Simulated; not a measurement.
# SnSe (Pnma): the dielectric response by several routes

Aim: the electronic dielectric constant of SnSe (Pnma) by perturbation theory, a sum over states and the RPA step of G0W0.

Program: an electronic-structure code. Level of theory: linear response on PBE, plane waves, PAW. Results are calculated unless marked as measured.

In doubt: the program warns that the response may not be converged on this k-mesh (step 2), which bears on dielectric and field responses.

### Step 1. Set-up

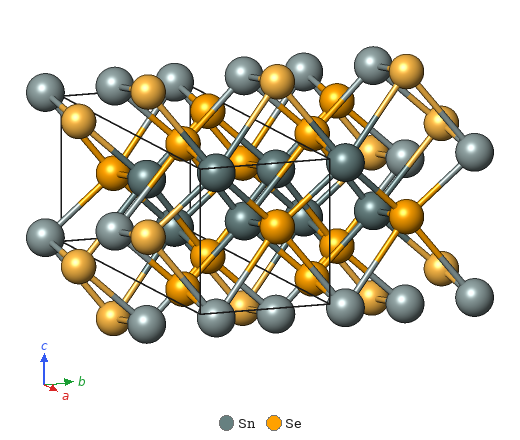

The cell as given, slightly off an axis (tin teal, selenium orange). 1×2×1 cells are drawn. Some periodic images of atoms are drawn too.

Geometry: measured lattice cell, ions relaxed with PBE; the structure entry is the Materials Project's. The runs that relaxed it are not among those shown. The default PAW set here is soft_2. Its files were made with PBE.

### Step 2. Response to a homogeneous field

The response to a uniform field gives ε∞, a yardstick for the screening that GW builds on its mesh.

This step: dielectric response by perturbation theory, PBE, plane waves, PAW.

Input file input.yaml:

```yaml
crystal:
  lattice:
    - [11.5022, 0.0, 0.0]
    - [0.0, 4.154, 0.0]
    - [0.0, 0.0, 4.4445]
  atoms:
    - { symbol: Sn, position: [0.6180906623, 0.75, 0.397535038] }
    - { symbol: Sn, position: [0.8819093377, 0.25, 0.897535038] }
    - { symbol: Sn, position: [0.3819093377, 0.25, 0.602464962] }
    - { symbol: Sn, position: [0.1180906623, 0.75, 0.102464962] }
    - { symbol: Se, position: [0.1433532693, 0.25, 0.5232051378] }
    - { symbol: Se, position: [0.6433532693, 0.25, 0.9767948622] }
    - { symbol: Se, position: [0.3566467307, 0.75, 0.0232051378] }
    - { symbol: Se, position: [0.8566467307, 0.75, 0.4767948622] }
kpoints:
  mp_grid: { grid: [2, 6, 6] }
hamiltonian:
  xc: pbe
scf:
  occupations: { method: fixed }
dielectric: {}
```

Run with:

```sh
$ dft run input.yaml --threads 3 --pin off --max-ram 92160MiB --backend cuda --events-out ev --progress --plain --runs-dir out --devices 1 --max-vram 13GiB
```

Numbers of over 12 decimals in the logs are rounded to 6 here.

The program printed:

```text
GPUs: using 1 of 1 available (devices: 1).
Engine: dft, x86_64-unknown-linux-gnu
Pseudopotentials: kind: paw
Pseudopotential: Sn, paw, valence charge 14, recommended cutoff 420 eV (normal), Sn.paw
Pseudopotential: Se, paw, valence charge 16, recommended cutoff 420 eV (normal), Se.paw
Functional definition: PBE
  parameter kappa = 0.804
  parameter beta = 0.066725
  exchange = pbe_x(kappa = kappa, mu = beta*pi^2/3)
  correlation = pbe_c(beta = beta)
device memory: the entry about to start is reckoned to put 4.0 GiB on a device that reports 58.3 GiB free (of which the cap on the GPU budget leaves the run 13.0 GiB)
GPU FFT provider: cuFFT
GPU libraries: cuBLAS 13.8.2, cuFFT 12.4.0, cuSOLVER 12.3.4
Crystal: 8 atoms, lattice volume = 212.359 Å³
Basis set: ecut = 420 eV, 4145 PW (Γ), exchange–correlation on 160×60×60 points (8 copies of the dense FFT grid, shifted against one another)
Bands: 72, of which v1, the nominal top of the filled ones, is band 60 counted from 1 (59 counted from 0)
Symmetry: 8 space group operations
k-points: 40 of 72 (irreducible under 1 space group operation, time reversal used)
Non-local potential: Sn, projectors of the file, l = 0: 2, l = 1: 2, l = 2: 2, l = 3: 2
Non-local potential: Se, projectors of the file, l = 0: 2, l = 1: 2, l = 2: 3, l = 3: 1
PAW form: soft (Blöchl's): semilocal exchange-correlation on the pseudo side does not see the compensation charge
PAW one-centre angular grid: Sn, 590 points (default); XC on 64 Gauss nodes
PAW one-centre angular grid: Se, 590 points (default); XC on 64 Gauss nodes
Initial density: superposition of atomic densities (neutral atoms: chi_scale 0, normalization atom), corrected by the library's trained network
Initial wavefunctions: pseudopotential atomic-orbital guess
GPU buffer pool allocated for 72000 grid points (all kernels)
GPU transforms: local potential and band sums: pruned to the plane-wave sphere, on 80×27×30
Functional: x = pbe(κ = 0.804, μ = 0.219515), c = pbe(β = 0.066725)
SCF iter   1: F=—  HF=-45976.561978 eV  |F-HF|=—  |Δ(HF+E_count)|=         —  Δρ=1.32e-3  dr2=3.77e-3  ethr=1.77e-3  ⟨swp⟩=4.8  Hψ=9020  notcnv=0  defer=383
preconditioner: auto → Resta (q_TF=auto, 2.481 Å⁻¹)  ε∞=2.9  [insulator: Δε(μ)=0.455 eV  Ē_g=16.750 eV  n_scr=56 (ndim 8)  ℏωp=22.8 eV  f_vac=0.001  ε∞_Penn≈2.9]
SCF iter   2: F=—  HF=-45976.560027 eV  |F-HF|=—  |Δ(HF+E_count)|=   1.95e-3  Δρ=6.82e-4  dr2=8.57e-4  ethr=3.14e-6  ⟨swp⟩=2.1  Hψ=5814  notcnv=0  defer=393
SCF iter   3: F=—  HF=-45976.560521 eV  |F-HF|=—  |Δ(HF+E_count)|=   4.94e-4  Δρ=2.65e-4  dr2=1.05e-4  ethr=7.14e-7  ⟨swp⟩=2.0  Hψ=4321  notcnv=0  defer=392
SCF iter   4: F=—  HF=-45976.560407 eV  |F-HF|=—  |Δ(HF+E_count)|=   1.14e-4  Δρ=8.85e-5  dr2=1.41e-5  ethr=8.79e-8  ⟨swp⟩=2.0  Hψ=4999  notcnv=0  defer=326
SCF iter   5: F=—  HF=-45976.560914 eV  |F-HF|=—  |Δ(HF+E_count)|=   5.07e-4  Δρ=1.95e-5  dr2=1.15e-6  ethr=1.17e-8  ⟨swp⟩=2.0  Hψ=4513  notcnv=0  defer=252
SCF iter   6: F=—  HF=-45976.560913 eV  |F-HF|=—  |Δ(HF+E_count)|=   6.56e-7  Δρ=7.80e-6  dr2=9.96e-8  ethr=9.58e-10  ⟨swp⟩=2.0  Hψ=5033  notcnv=0  defer=252
SCF iter   7: F=—  HF=-45976.560913 eV  |F-HF|=—  |Δ(HF+E_count)|=   1.21e-7  Δρ=1.66e-6  dr2=4.85e-9  ethr=8.30e-11  ⟨swp⟩=2.0  Hψ=3433  notcnv=0  defer=252
SCF iter   8: F=—  HF=-45976.560913 eV  |F-HF|=—  |Δ(HF+E_count)|=   1.49e-9  Δρ=3.67e-7  dr2=2.68e-10  ethr=4.04e-12  ⟨swp⟩=2.0  Hψ=5033  notcnv=0  defer=252
SCF iter   9: F=-45976.560913 eV  HF=-45976.560913 eV  |F-HF|=7.28e-12  |Δ(HF+E_count)|=  1.96e-10  Δρ=6.69e-8  dr2=1.25e-11  ethr=1.00e-12  ⟨swp⟩=9.8  Hψ=11131  notcnv=0
SCF 1 converged in 9 iterations: F = -45976.560913 eV  dr2 = 1.25e-11
  greatest PAW one-centre occupation: 1.000 electrons in one spin orbital (limit 2), on the Se atom at site 7 (counted from 0), in its partial waves of l = 2
the response reads at least the filled bands of the reference SCF and the lowest empty band at each k-point, and that SCF's band table does not vouch for those bands. The notice of the band table in this run's record says why
device memory: the entry about to start is reckoned to put 0.1 GiB (of the 0.3 GiB reckoned in all, the device holds 0.2 GiB already) on a device that reports 51.0 GiB free (of which the cap on the GPU budget leaves the run 12.8 GiB)
device memory: the entry about to start is reckoned to put 3.2 GiB (of the 3.4 GiB reckoned in all, the device holds 0.2 GiB already) on a device that reports 51.0 GiB free (of which the cap on the GPU budget leaves the run 12.8 GiB)
DFPT response loops at Γ: preconditioner auto → Resta (q_TF=auto, 2.481 Å⁻¹)  ε∞=11.5 (no band partly filled); β = 1.00, the filter's whole step (`scf.mixing.beta` (0.50) is not read by the response loops at its default; to damp them type it under 1.00, their step now; it binds the ground state too); Broyden in place of MSR1
── the response to a field inside a basis, on 6×14×12 k-points: an SCF that follows is theirs, and a resumed run solves both again ──
device memory: the entry about to start is reckoned to put 1.4 GiB on a device that reports 63.4 GiB free (of which the cap on the GPU budget leaves the run 12.8 GiB)
GPU FFT provider: cuFFT
GPU libraries: cuBLAS 13.8.2, cuFFT 12.4.0, cuSOLVER 12.3.4
Bands: 61, of which v1, the nominal top of the filled ones, is band 60 counted from 1 (59 counted from 0)
k-points: 126
Initial density: handed on by an earlier stage of this run
Initial wavefunctions: pseudopotential atomic-orbital guess (no wavefunctions were taken with the density)
GPU buffer pool allocated for 72000 grid points (all kernels)
GPU transforms: band sums: pruned to the plane-wave sphere, on 80×27×30
Eigensolver: Dense (126 Hₖ)
SCF iter   1: F=—  HF=-45976.459934 eV  |F-HF|=—  |Δ(HF+E_count)|=         —  Δρ=4.56e-4  dr2=4.13e-4  ethr=1.00e-1
preconditioner: auto → Resta (q_TF=auto, 2.481 Å⁻¹)  ε∞=3.4  [insulator: Δε(μ)=0.554 eV  Ē_g=14.739 eV  n_scr=56 (ndim 8)  ℏωp=22.8 eV  f_vac=0.001  ε∞_Penn≈3.4]
SCF iter   2: F=—  HF=-45976.459935 eV  |F-HF|=—  |Δ(HF+E_count)|=   1.16e-6  Δρ=2.38e-4  dr2=9.03e-5  ethr=3.44e-7
SCF iter   3: F=—  HF=-45976.459964 eV  |F-HF|=—  |Δ(HF+E_count)|=   2.91e-5  Δρ=5.63e-5  dr2=6.40e-6  ethr=7.52e-8
SCF iter   4: F=—  HF=-45976.459967 eV  |F-HF|=—  |Δ(HF+E_count)|=   2.48e-6  Δρ=1.42e-5  dr2=5.20e-7  ethr=5.33e-9
SCF iter   5: F=-45976.459967 eV  HF=-45976.459967 eV  |F-HF|=1.23e-8  |Δ(HF+E_count)|=   6.66e-8  Δρ=4.52e-6  dr2=5.46e-8  ethr=4.33e-10
SCF 1 converged in 5 iterations: F = -45976.459967 eV  dr2 = 5.46e-8
  greatest PAW one-centre occupation: 1.000 electrons in one spin orbital (limit 2), on the Se atom at site 5 (counted from 0), in its partial waves of l = 2
device memory: the entry about to start is reckoned to put 0.1 GiB (of the 1.1 GiB reckoned in all, the device holds 1.0 GiB already) on a device that reports 60.0 GiB free (of which the cap on the GPU budget leaves the run 12.0 GiB)
device memory: the entry about to start is reckoned to put 7.8 GiB (of the 7.8 GiB reckoned in all, the device holds 0.1 GiB already) on a device that reports 60.9 GiB free (of which the cap on the GPU budget leaves the run 12.6 GiB)
DFPT response loops at Γ: preconditioner auto → Resta (q_TF=auto, 2.481 Å⁻¹)  ε∞=10.4 (no band partly filled); β = 1.00, the filter's whole step (`scf.mixing.beta` (0.50) is not read by the response loops at its default; to damp them type it under 1.00, their step now; it binds the ground state too); Broyden in place of MSR1
WARN: field response: inside a basis, on 6×14×12 points, no mesh in reach settles it: take ε∞, Z* and everything formed from them with what they may err, as stated (eps_inf_uncertainty, zstar_uncertainty_e), and compare with field_mesh: kpoints on a denser kpoints.mp_grid
SCF converged after 9 iterations
Free energy (F): -45976.560913 eV
Harris-Foulkes:  -45976.560913 eV  (|F-HF|=7.28e-12)
Internal energy: -45976.560913 eV  (E = F + TS)
E sigma→0 (E₀):  -45976.560913 eV
Fermi energy:    9.133172 eV
--- Per-component energies (eV) ---
  E_band       = -1869.762279
  E_kinetic    = 1216.892297
  E_local      = -13187.151995  (includes V_loc(G=0)·N_el)
  E_nonlocal   = -2513.928503
  E_hartree    = 6961.021310
  E_xc         = -1950.395334
  E_vxc        = -779.888843  (∫ρ·V_xc dr)
  E_paw        = -24179.720843  (= ΣΔE_a)
  E_vpaw       = -527.725346  (= ΣTr[D̂ρ^β])
  E_aug_tail   = -0.002343  (compensation charges beyond the density's cutoff)
  E_ewald      = -12323.275503
  E_smearing   = -0.000000  (= −TS)
  E_closure    = 0.000000  (closes the sum)
  Σ components = -45976.560913   (vs F -45976.560913, Δ=0.00e0)
--- Band table (eV; the first three rows and the last of 40) ---
  k-point 0: bands = [... 56 lower, 7.5417, 7.8776, 8.3574, 8.5674, 9.7444, 11.9964, 12.1859, 12.1984, ... 8 higher]
  k-point 1: bands = [... 56 lower, 7.6074, 8.0915, 8.3744, 8.5876, 9.8177, 11.1335, 11.8448, 12.0129, ... 8 higher]
  k-point 2: bands = [... 56 lower, 7.9005, 8.4320, 8.6082, 9.1332, 9.9954, 10.4219, 10.6585, 10.8320, ... 8 higher]
  k-point 39: bands = [... 56 lower, 7.5375, 7.5375, 7.5375, 7.5375, 11.5428, 11.5428, 11.5428, 11.5428, ... 8 higher]
--- Dielectric response (ions clamped): 3 representative field directions + reference, inside a basis on a mesh of 1008 k-points (Σ response iterations 18) ---
  ε∞ (high-frequency dielectric tensor):
       18.964440     0.000000     0.000000
        0.000000    23.589246     0.000000
        0.000000     0.000000    20.728189
  Born effective charges Z* (e; rows j = field, columns β = displacement):
    site 0:
         3.76243    0.00000   -0.00122
         0.00000    4.34965    0.00000
         0.62400    0.00000    3.76585
    site 1:
         3.76243    0.00000    0.00122
         0.00000    4.34965    0.00000
        -0.62400    0.00000    3.76585
    site 2:
         3.76243    0.00000   -0.00122
         0.00000    4.34965    0.00000
         0.62400    0.00000    3.76585
    site 3:
         3.76243    0.00000    0.00122
         0.00000    4.34965    0.00000
        -0.62400    0.00000    3.76585
    site 4:
        -3.76243   -0.00000   -0.54226
        -0.00000   -4.34965   -0.00000
        -0.56615   -0.00000   -3.76585
    site 5:
        -3.76243   -0.00000    0.54226
        -0.00000   -4.34965   -0.00000
         0.56615   -0.00000   -3.76585
    site 6:
        -3.76243   -0.00000    0.54226
        -0.00000   -4.34965   -0.00000
         0.56615   -0.00000   -3.76585
    site 7:
        -3.76243   -0.00000   -0.54226
        -0.00000   -4.34965   -0.00000
        -0.56615   -0.00000   -3.76585
  Z* charge neutrality: 8.474e-2 e pre-enforcement
  solved inside a basis spanned on kpoints, on 6×14×12 k-points transformed towards the longest dipole, which do not settle them: ε∞ is read to err by 8.6e-1, Z* by 5.3e-1 e (field_mesh: kpoints solves on kpoints); Z* is corrected for what the basis lacks
```

The job ended after 1.7 min (1 × NVIDIA H100 80GB HBM3 (shared by 6 runs) with 3 threads of AMD EPYC 7R13 (Zen 3), shared host; peak memory 8 GiB).

In the SCF lines HF is the Harris–Foulkes energy and dr2 the Hartree energy of the density residual, in eV; the loop may stop once dr2 is under the threshold and the program's other checks hold. Hψ counts applications of the Hamiltonian.

Numbers from this step:

```
stated error of ε∞ : 0.86
```

One over ε∞ averages 0.05, well under the quarter of exact exchange in PBE0, which by this rule of thumb may open the gap too far.

High-frequency dielectric tensor:

```
18.96  0.00  0.00
 0.00 23.59  0.00
 0.00  0.00 20.73
```

Born effective charge (e), principal values of the symmetric part by kind of site:

```tsv
atom	atoms with these values	low	middle	high	mean
Sn1	4	3.45	4.08	4.35	3.96
Se5	4	-4.35	-4.32	-3.21	-3.96
```

In full for Sn1:

```
3.76 0.00 0.00
0.00 4.35 0.00
0.62 0.00 3.77
```

### Step 3. Independent-particle spectrum

The independent-particle spectrum shows where the oscillator strength lies, before excitons and local fields.

This step: independent-particle optics on PBE, plane waves, PAW.

input.yaml: that of step 2 with these lines changed.

```diff
@@ -20,2 +20,4 @@
   occupations: { method: fixed }
-dielectric: {}
+  n_extra_bands: 145
+output:
+  optics: { e_range: [0, 25], de: 0.1, sigma: 0.2 }
```

The program printed:

```text
[...]
GPUs: using 1 of 1 available (devices: 1).
[...]
GPU FFT provider: cuFFT
GPU libraries: cuBLAS 13.8.2, cuFFT 12.4.0, cuSOLVER 12.3.4
Crystal: 8 atoms, lattice volume = 212.359 Å³
Basis set: ecut = 420 eV, 4145 PW (Γ)
Bands: 205, of which v1, the nominal top of the filled ones, is band 60 counted from 1 (59 counted from 0)
Symmetry: 8 space group operations
[...]
k-points: 32 of 72
[...]
GPU buffer pool allocated for 72000 grid points (all kernels)
[...]
SCF iter   1: F=—  HF=-45976.560264 eV  |F-HF|=—  |Δ(HF+E_count)|=         —  Δρ=1.30e-3  dr2=3.83e-3  ethr=1.77e-3  ⟨swp⟩=4.2  Hψ=21887  notcnv=0  defer=4499
[...]
SCF iter  10: F=-45976.560935 eV  HF=-45976.560935 eV  |F-HF|=1.46e-11  |Δ(HF+E_count)|=    0.00e0  Δρ=2.00e-8  dr2=6.11e-13  ethr=1.00e-12  ⟨swp⟩=16.2  Hψ=58870  notcnv=0
SCF 1 converged in 10 iterations: F = -45976.560935 eV  dr2 = 6.11e-13
[...]
Optics k sum: 0 of 32 k-points
Optics k sum: 2 of 32 k-points
[...]
Optics k sum: 32 of 32 k-points
[...]
SCF converged after 10 iterations
Free energy (F): -45976.560935 eV
[...]
Internal energy: -45976.560935 eV  (E = F + TS)
E sigma→0 (E₀):  -45976.560935 eV
Fermi energy:    9.133173 eV
[...]
--- Band table (eV; the first three rows and the last of 32) ---
  k-point 0: bands = [... 56 lower, 7.5417, 7.8776, 8.3575, 8.5674, 9.7444, 11.9964, 12.1859, 12.1984, ... 141 higher]
  k-point 1: bands = [... 56 lower, 7.6074, 8.0915, 8.3744, 8.5876, 9.8177, 11.1335, 11.8448, 12.0129, ... 141 higher]
  k-point 2: bands = [... 56 lower, 7.9005, 8.4320, 8.6082, 9.1332, 9.9954, 10.4219, 10.6585, 10.8320, ... 141 higher]
  k-point 31: bands = [... 56 lower, 7.5375, 7.5375, 7.5375, 7.5375, 11.5428, 11.5428, 11.5428, 11.5428, ... 141 higher]
```

Elapsed: 2 min, on 1 × NVIDIA H100 80GB HBM3 (shared by 6 runs) with 3 threads; peak memory 3.7 GiB.

This step gave:

```yaml
eps_infinity_without_local_fields_xx_yy_zz: 20.29, 24.63, 22.14
electrons_in_the_f_sum_xx_yy_zz: 75.42, 75.50, 75.34
bands_in_the_explicit_sum_the_static_value_is_completed_to_all_bands: 205
```

The sum gives ε∞ = 20.29, 24.63 and 22.14 without local fields.

(Part 1 of 2 ends here.)

[Paths, hosts, dates, memory and timing lines, banners, echoed tables and standing remarks are left out of the program output.]

[Logs are printed without paths, hosts, clocks, repeated set-up lines and the standing remarks that a program may print on its own settings, such as how far it seeks lower states.]

[Runs of the session that timed out or met a known fault of the program may be left out.]

[Cells called generated may have been cut or substituted from an entry of the Crystallography Open Database or the Materials Project.]

[Hosts, paths, dates, database ids (printed as entryN), source tags and the programs' standing remarks are cut or masked in the printed files.]
